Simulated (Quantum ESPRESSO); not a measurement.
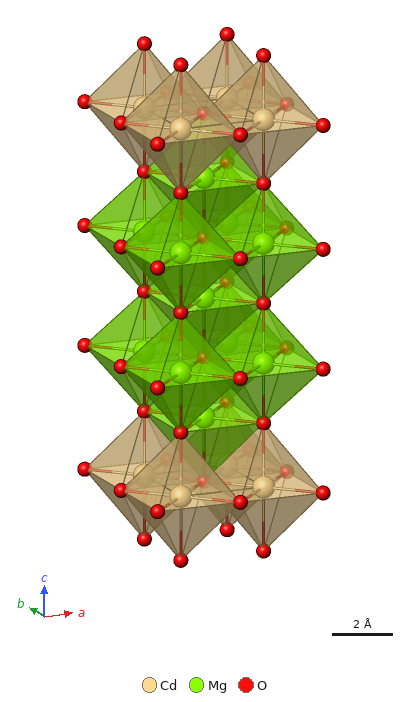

**Figure 1.** The structure as given in the input (polyhedral view of the cell of the calculation, seen slightly off an axis; polyhedra are completed across the faces of the cell).

Relaxation of cell and atoms, with input and output: Mg₅CdO₆ (part 1 of 2)

- system: Mg₅CdO₆ (P4/mmm, 12 atoms in the cell)
- method: Kohn-Sham DFT of a periodic cell, PBEsol, GBRV 1.5 PBEsol, no spin polarisation (Quantum ESPRESSO 7.5)

## Input file
```
&CONTROL
  calculation = 'vc-relax'
  prefix = 'pwscf'
  outdir = './tmp'
  pseudo_dir = './pseudo'
  tprnfor = .true.
  tstress = .true.
  disk_io = 'low'
  nstep = 40
  forc_conv_thr = 0.0004
  etot_conv_thr = 1d-05
/
&SYSTEM
  ibrav = 0
  nat = 12
  ntyp = 3
  ecutwfc = 45
  ecutrho = 360
  nbnd = 63
  occupations = 'smearing'
  smearing = 'fd'
  degauss = 0.00367493
/
&ELECTRONS
  conv_thr = 2.4d-09
  electron_maxstep = 120
  mixing_beta = 0.5
/
&IONS
  ion_dynamics = 'bfgs'
/
&CELL
  cell_dynamics = 'bfgs'
  press = 0
  press_conv_thr = 0.3
/
ATOMIC_SPECIES
Cd   112.4140 cd_pbesol_v1.uspp.F.UPF
Mg    24.3050 mg_pbesol_v1.4.uspp.F.UPF
O     15.9990 o_pbesol_v1.2.uspp.F.UPF
CELL_PARAMETERS angstrom
   3.0346666026    0.0000000000    0.0000000000
   0.0000000000    3.0346666026    0.0000000000
   0.0000000000    0.0000000000   12.7600000000
ATOMIC_POSITIONS crystal
Cd     0.0000000000    0.0000000000    0.0000000000
Mg     0.5000000000    0.5000000000    0.1739811900
Mg     0.0000000000    0.0000000000    0.3369906000
Mg     0.5000000000    0.5000000000    0.5000000000
Mg     0.0000000000    0.0000000000    0.6630094000
Mg     0.5000000000    0.5000000000    0.8260188100
O      0.5000000000    0.5000000000    0.0000000000
O      0.0000000000    0.0000000000    0.1739811900
O      0.5000000000    0.5000000000    0.3369906000
O      0.0000000000    0.0000000000    0.5000000000
O      0.5000000000    0.5000000000    0.6630094000
O      0.0000000000    0.0000000000    0.8260188100
K_POINTS automatic
6 6 2 0 0 0
```

Run on 4 threads of AMD EPYC (Zen 3), 192 GiB of memory available, shared host.

Launch command:
```bash
OMP_NUM_THREADS=1 mpirun -n 4 pw.x -nk 2 -in pw.in > pw.out
```

## The program's output
```
This program is part of the open-source Quantum ESPRESSO suite
     for quantum simulation of materials; please cite
         "P. Giannozzi et al., J. Phys.:Condens. Matter 21 395502 (2009);
         "P. Giannozzi et al., J. Phys.:Condens. Matter 29 465901 (2017);
         "P. Giannozzi et al., J. Chem. Phys. 152 154105 (2020);
          URL
     in publications or presentations arising from this work. More details at

     Message from routine setup:
     using ibrav=0 with symmetry is DISCOURAGED, use correct ibrav instead

     K-points division:     npool     =       2
     Subspace diagonalization in iterative solution of the eigenvalue problem:
     a serial algorithm will be used

     --------------------
     sticks:   dense  smooth     PW     G-vecs:    dense   smooth      PW
     Min         474     240     72                45826    16200    2822
     Max         475     241     73                45835    16207    2827
     Sum         949     481    145                91661    32407    5649

     Using Slab Decomposition

     bravais-lattice index     =            0
     lattice parameter (alat)  =       5.7347  a.u.
     unit-cell volume          =     792.9928 (a.u.)^3
     number of atoms/cell      =           12
     number of atomic types    =            3
     number of electrons       =        98.00
     number of Kohn-Sham states=           63
     kinetic-energy cutoff     =      45.0000  Ry
     charge density cutoff     =     360.0000  Ry
     scf convergence threshold =      2.4E-09
     mixing beta               =       0.5000
     number of iterations used =            8  plain     mixing
     energy convergence thresh.=      1.0E-05
     force convergence thresh. =      4.0E-04
     press convergence thresh. =      3.0E-01
     Exchange-correlation= SLA  PW   PSX  PSC
                           (   1   4  10   8   0   0   0)
     nstep                     =           40

     celldm(1)=   5.734689  celldm(2)=   0.000000  celldm(3)=   0.000000
     celldm(4)=   0.000000  celldm(5)=   0.000000  celldm(6)=   0.000000

     crystal axes: (cart. coord. in units of alat)
               a(1) = (   1.000000   0.000000   0.000000 )
               a(2) = (   0.000000   1.000000   0.000000 )
               a(3) = (   0.000000   0.000000   4.204745 )

     reciprocal axes: (cart. coord. in units 2 pi/alat)
               b(1) = (  1.000000  0.000000  0.000000 )
               b(2) = (  0.000000  1.000000  0.000000 )
               b(3) = (  0.000000  0.000000  0.237827 )

     PseudoPot. # 1 for Cd read from file:
     cd_pbesol_v1.uspp.F.UPF
     Pseudo is Ultrasoft + core correction, Zval = 12.0
     Generated by new atomic code, or converted to UPF format
     Using radial grid of  889 points,  6 beta functions with:
                l(1) =   0
                l(2) =   0
                l(3) =   1
                l(4) =   1
                l(5) =   2
                l(6) =   2
     Q(r) pseudized with  6 coefficients,  rinner =    1.000   1.000   1.000
                                                       1.000   1.000

     PseudoPot. # 2 for Mg read from file:
     mg_pbesol_v1.4.uspp.F.UPF
     Pseudo is Ultrasoft, Zval = 10.0
     Generated by new atomic code, or converted to UPF format
     Using radial grid of  821 points,  7 beta functions with:
                l(1) =   0
                l(2) =   0
                l(3) =   0
                l(4) =   1
                l(5) =   1
                l(6) =   2
                l(7) =   2
     Q(r) pseudized with  8 coefficients,  rinner =    1.200   1.200   1.200
                                                       1.200   1.200

     PseudoPot. # 3 for O  read from file:
     o_pbesol_v1.2.uspp.F.UPF
     Pseudo is Ultrasoft + core correction, Zval =  6.0
     Generated by new atomic code, or converted to UPF format
     Using radial grid of  737 points,  5 beta functions with:
                l(1) =   0
                l(2) =   0
                l(3) =   1
                l(4) =   1
                l(5) =   2
     Q(r) pseudized with  8 coefficients,  rinner =    0.900   0.900   0.900
                                                       0.900   0.900

     atomic species   valence    mass     pseudopotential
     Cd               12.00   112.41400     Cd( 1.00)
     Mg               10.00    24.30500     Mg( 1.00)
     O                 6.00    15.99900     O ( 1.00)

     16 Sym. Ops., with inversion, found

   Cartesian axes

     site n.     atom                  positions (alat units)
         1        Cd     tau(   1) = (   0.0000000   0.0000000   0.0000000  )
         2        Mg     tau(   2) = (   0.5000000   0.5000000   0.7315466  )
         3        Mg     tau(   3) = (   0.0000000   0.0000000   1.4169596  )
         4        Mg     tau(   4) = (   0.5000000   0.5000000   2.1023726  )
         5        Mg     tau(   5) = (   0.0000000   0.0000000   2.7877856  )
         6        Mg     tau(   6) = (   0.5000000   0.5000000   3.4731987  )
         7        O      tau(   7) = (   0.5000000   0.5000000   0.0000000  )
         8        O      tau(   8) = (   0.0000000   0.0000000   0.7315466  )
         9        O      tau(   9) = (   0.5000000   0.5000000   1.4169596  )
        10        O      tau(  10) = (   0.0000000   0.0000000   2.1023726  )
        11        O      tau(  11) = (   0.5000000   0.5000000   2.7877856  )
        12        O      tau(  12) = (   0.0000000   0.0000000   3.4731987  )

     number of k points=    20  Fermi-Dirac smearing, width (Ry)=  0.0037
                       cart. coord. in units 2pi/alat
        k(    1) = (   0.0000000   0.0000000   0.0000000), wk =   0.0277778
        k(    2) = (   0.0000000   0.0000000  -0.1189133), wk =   0.0277778
        k(    3) = (   0.0000000   0.1666667   0.0000000), wk =   0.1111111
        k(    4) = (   0.0000000   0.1666667  -0.1189133), wk =   0.1111111
        k(    5) = (   0.0000000   0.3333333   0.0000000), wk =   0.1111111
        k(    6) = (   0.0000000   0.3333333  -0.1189133), wk =   0.1111111
        k(    7) = (   0.0000000  -0.5000000   0.0000000), wk =   0.0555556
        k(    8) = (   0.0000000  -0.5000000  -0.1189133), wk =   0.0555556
        k(    9) = (   0.1666667   0.1666667   0.0000000), wk =   0.1111111
        k(   10) = (   0.1666667   0.1666667  -0.1189133), wk =   0.1111111
        k(   11) = (   0.1666667   0.3333333   0.0000000), wk =   0.2222222
        k(   12) = (   0.1666667   0.3333333  -0.1189133), wk =   0.2222222
        k(   13) = (   0.1666667  -0.5000000   0.0000000), wk =   0.1111111
        k(   14) = (   0.1666667  -0.5000000  -0.1189133), wk =   0.1111111
        k(   15) = (   0.3333333   0.3333333   0.0000000), wk =   0.1111111
        k(   16) = (   0.3333333   0.3333333  -0.1189133), wk =   0.1111111
        k(   17) = (   0.3333333  -0.5000000   0.0000000), wk =   0.1111111
        k(   18) = (   0.3333333  -0.5000000  -0.1189133), wk =   0.1111111
        k(   19) = (  -0.5000000  -0.5000000   0.0000000), wk =   0.0277778
        k(   20) = (  -0.5000000  -0.5000000  -0.1189133), wk =   0.0277778

     Dense  grid:    91661 G-vectors     FFT dimensions: (  36,  36, 150)

     Smooth grid:    32407 G-vectors     FFT dimensions: (  25,  25, 108)

     Check: negative core charge=   -0.000002

     Initial potential from superposition of free atoms

     starting charge      95.9988, renormalised to      98.0000

     negative rho (up, down):  2.172E-02 0.000E+00
     Starting wfcs are   58 randomized atomic wfcs +    5 random wfcs

     Self-consistent Calculation

     iteration #  1     ecut=    45.00 Ry     beta= 0.50
     Davidson diagonalization with overlap
     ethr =  1.00E-02,  avg # of iterations =  5.8

     negative rho (up, down):  2.176E-02 0.000E+00

     total energy              =    -934.08579108 Ry
     estimated scf accuracy    <       2.01647617 Ry

     iteration #  2     ecut=    45.00 Ry     beta= 0.50
     Davidson diagonalization with overlap
     ethr =  2.06E-03,  avg # of iterations =  3.1

     negative rho (up, down):  2.221E-02 0.000E+00

     total energy              =    -934.60624840 Ry
     estimated scf accuracy    <       0.43737149 Ry

     iteration #  3     ecut=    45.00 Ry     beta= 0.50
     Davidson diagonalization with overlap
     ethr =  4.46E-04,  avg # of iterations =  3.0

     negative rho (up, down):  2.239E-02 0.000E+00

     total energy              =    -934.67058631 Ry
     estimated scf accuracy    <       0.02449490 Ry

     iteration #  4     ecut=    45.00 Ry     beta= 0.50
     Davidson diagonalization with overlap
     ethr =  2.50E-05,  avg # of iterations =  5.5

     negative rho (up, down):  2.249E-02 0.000E+00

     total energy              =    -934.67157562 Ry
     estimated scf accuracy    <       0.00571823 Ry

     iteration #  5     ecut=    45.00 Ry     beta= 0.50
     Davidson diagonalization with overlap
     ethr =  5.83E-06,  avg # of iterations =  4.2

     negative rho (up, down):  2.256E-02 0.000E+00

     total energy              =    -934.67259462 Ry
     estimated scf accuracy    <       0.00078208 Ry

     iteration #  6     ecut=    45.00 Ry     beta= 0.50
     Davidson diagonalization with overlap
     ethr =  7.98E-07,  avg # of iterations =  4.0

     negative rho (up, down):  2.259E-02 0.000E+00

     total energy              =    -934.67274288 Ry
     estimated scf accuracy    <       0.00008408 Ry

     iteration #  7     ecut=    45.00 Ry     beta= 0.50
     Davidson diagonalization with overlap
     ethr =  8.58E-08,  avg # of iterations =  2.5

     negative rho (up, down):  2.261E-02 0.000E+00

     total energy              =    -934.67275863 Ry
     estimated scf accuracy    <       0.00000629 Ry

     iteration #  8     ecut=    45.00 Ry     beta= 0.50
     Davidson diagonalization with overlap
     ethr =  6.41E-09,  avg # of iterations =  2.9

     negative rho (up, down):  2.263E-02 0.000E+00

     total energy              =    -934.67275997 Ry
     estimated scf accuracy    <       0.00000075 Ry

     iteration #  9     ecut=    45.00 Ry     beta= 0.50
     Davidson diagonalization with overlap
     ethr =  7.66E-10,  avg # of iterations =  3.2

     negative rho (up, down):  2.263E-02 0.000E+00

     total energy              =    -934.67276010 Ry
     estimated scf accuracy    <       0.00000017 Ry

     iteration # 10     ecut=    45.00 Ry     beta= 0.50
     Davidson diagonalization with overlap
     ethr =  1.77E-10,  avg # of iterations =  2.1

     negative rho (up, down):  2.263E-02 0.000E+00

     total energy              =    -934.67276012 Ry
     estimated scf accuracy    <          4.1E-09 Ry

[... 80 further cycles ...]
     iteration #  4     ecut=    45.00 Ry     beta= 0.50
     Davidson diagonalization with overlap
     ethr =  2.52E-05,  avg # of iterations =  5.4

     negative rho (up, down):  2.236E-02 0.000E+00

     total energy              =    -934.68727783 Ry
     estimated scf accuracy    <       0.00342816 Ry

     iteration #  5     ecut=    45.00 Ry     beta= 0.50
     Davidson diagonalization with overlap
     ethr =  3.50E-06,  avg # of iterations =  3.5

     negative rho (up, down):  2.237E-02 0.000E+00

     total energy              =    -934.68770815 Ry
     estimated scf accuracy    <       0.00048371 Ry

     iteration #  6     ecut=    45.00 Ry     beta= 0.50
     Davidson diagonalization with overlap
     ethr =  4.94E-07,  avg # of iterations =  2.9

     negative rho (up, down):  2.237E-02 0.000E+00

     total energy              =    -934.68778383 Ry
     estimated scf accuracy    <       0.00013423 Ry

     iteration #  7     ecut=    45.00 Ry     beta= 0.50
     Davidson diagonalization with overlap
     ethr =  1.37E-07,  avg # of iterations =  2.0

     negative rho (up, down):  2.237E-02 0.000E+00

     total energy              =    -934.68780860 Ry
     estimated scf accuracy    <       0.00000754 Ry

     iteration #  8     ecut=    45.00 Ry     beta= 0.50
     Davidson diagonalization with overlap
     ethr =  7.69E-09,  avg # of iterations =  5.0

     negative rho (up, down):  2.237E-02 0.000E+00

     total energy              =    -934.68781067 Ry
     estimated scf accuracy    <       0.00000097 Ry

     iteration #  9     ecut=    45.00 Ry     beta= 0.50
     Davidson diagonalization with overlap
     ethr =  9.92E-10,  avg # of iterations =  2.0

     negative rho (up, down):  2.237E-02 0.000E+00

     total energy              =    -934.68781082 Ry
     estimated scf accuracy    <       0.00000016 Ry

     iteration # 10     ecut=    45.00 Ry     beta= 0.50
     Davidson diagonalization with overlap
     ethr =  1.65E-10,  avg # of iterations =  2.2

     negative rho (up, down):  2.237E-02 0.000E+00

     total energy              =    -934.68781084 Ry
     estimated scf accuracy    <          5.4E-09 Ry

     iteration # 11     ecut=    45.00 Ry     beta= 0.50
     Davidson diagonalization with overlap
     ethr =  5.49E-12,  avg # of iterations =  5.0

     negative rho (up, down):  2.237E-02 0.000E+00

     total energy              =    -934.68781084 Ry
     estimated scf accuracy    <          6.9E-10 Ry

     iteration # 12     ecut=    45.00 Ry     beta= 0.50
     Davidson diagonalization with overlap
     ethr =  7.07E-13,  avg # of iterations =  2.1

     negative rho (up, down):  2.237E-02 0.000E+00

     total energy              =    -934.68781084 Ry
     estimated scf accuracy    <          6.8E-11 Ry

     iteration # 13     ecut=    45.00 Ry     beta= 0.50
     Davidson diagonalization with overlap
     ethr =  1.00E-13,  avg # of iterations =  2.0

     negative rho (up, down):  2.237E-02 0.000E+00

     End of self-consistent calculation

          k = 0.0000 0.0000 0.0000 (  4189 PWs)   bands (ev):

   -64.5908 -64.5908 -64.1699 -64.1136 -64.1133 -31.5711 -31.5708 -31.5424
   -31.5424 -31.5424 -31.5424 -31.1447 -31.1397 -31.1397 -31.0842 -31.0808
   -31.0808 -31.0790 -31.0790 -31.0742  -9.3535  -8.9208  -8.7051  -8.2929
    -7.9079  -7.6260   1.4152   2.0562   2.4100   2.4100   2.5816   3.7881
     4.3998   4.9564   6.0954   6.1428   6.1428   6.3805   6.5719   6.5719
     6.7888   6.7888   7.1372   7.1372   7.5392   7.5392   7.6494   7.8198
     7.8198  10.7251  13.1748  13.5172  15.3652  16.0745  16.7060  17.0096
    17.3542  18.4235  18.9818  19.9636  20.6664  21.1452  21.7227

          k = 0.0000 0.0000-0.1169 (  4204 PWs)   bands (ev):

   -64.5908 -64.5908 -64.1699 -64.1136 -64.1133 -31.5711 -31.5709 -31.5424
   -31.5424 -31.5424 -31.5424 -31.1448 -31.1397 -31.1397 -31.0842 -31.0808
   -31.0808 -31.0790 -31.0790 -31.0742  -9.3468  -8.9667  -8.6283  -8.3442
    -7.8916  -7.6287   1.4152   2.0566   2.4100   2.4100   2.5816   3.8148
     4.3025   5.1621   5.6646   6.1460   6.1460   6.5477   6.5477   6.8262
     6.8262   7.0469   7.1186   7.1186   7.2203   7.5386   7.5386   7.8224
     7.8224  10.9392  12.5296  14.4897  14.7483  16.1690  16.6990  17.0702
    17.3740  18.4103  18.8905  19.9130  20.4362  21.9317  22.3493

          k = 0.0000 0.1648 0.0000 (  4191 PWs)   bands (ev):
```

Time and hardware: the PBEsol cell relaxation behind this (12 atoms in its input) took 9.2 min on 4 MPI ranks of AMD EPYC 7R43 (Zen 3). The machine was shared with other jobs, which can slow a run.
